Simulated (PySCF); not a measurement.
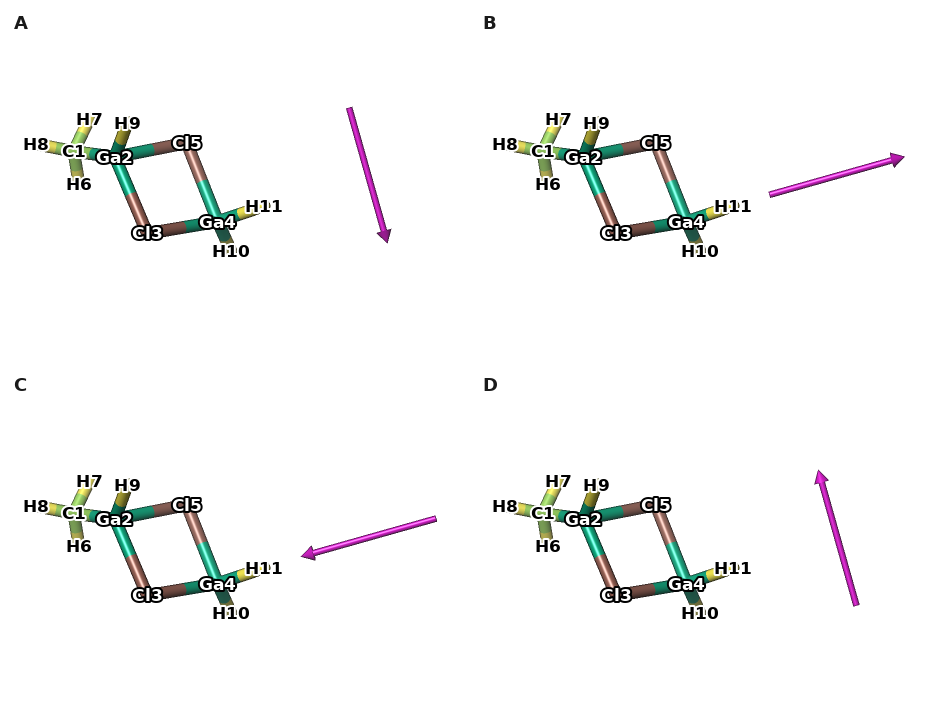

The same molecule four times, each with an arrow. Geometry: a frame of a GFN2-xTB molecular-dynamics simulation, not a minimum. Method: PBE0/pcSseg-1, gas phase (PySCF 2.14.0).

Question: Which arrow points along the dipole moment, from the negative to the positive end?

Answer: C. The dipole moment is 1.98 D; it points from the side of H11 to the side of H8 (the outermost atoms at the two ends).

Cost: the PBE0/pcSseg-1 NMR shielding run behind this (11 atoms in its input) took 53 s on one thread (processor not recorded).
